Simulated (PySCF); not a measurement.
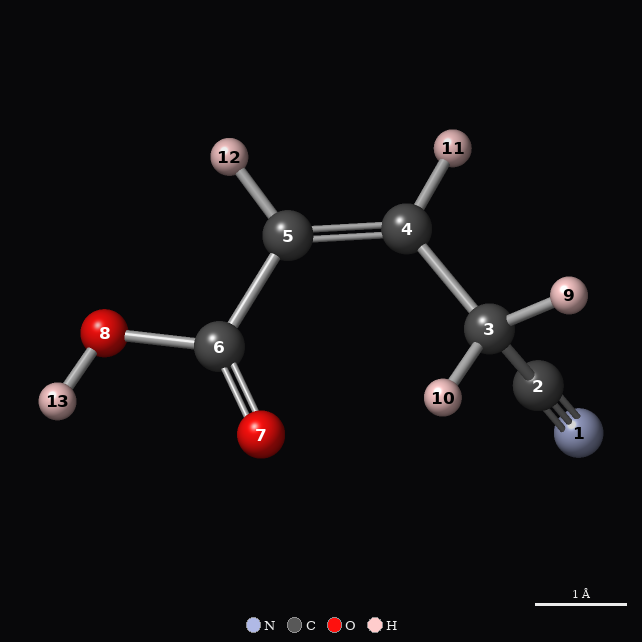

The view is orthographic, and the bar gives the scale. Geometry: a frame of a GFN2-xTB molecular-dynamics simulation, not a minimum.

Give an XYZ file in the frame of the picture: x to the right, y up, z towards the viewer, origin at the mean of the atomic positions.

```xyz
13
C5H5NO2
N    2.44  -1.27  -1.80
C    2.00  -0.75  -0.89
C    1.46  -0.13   0.32
C    0.55   0.98  -0.05
C   -0.76   0.90   0.00
C   -1.51  -0.32   0.35
O   -1.05  -1.29   0.85
O   -2.78  -0.17  -0.08
H    2.34   0.24   0.82
H    0.95  -0.88   0.90
H    1.06   1.86  -0.53
H   -1.40   1.77  -0.18
H   -3.30  -0.93   0.27
```

Cost: the PBE0/pcSseg-1 NMR shielding run behind this (13 atoms in its input) took 13 s of wall time on one thread of AMD EPYC 7R13, with a peak memory of 0.82 GiB. The host was shared with other jobs, which can slow a run.
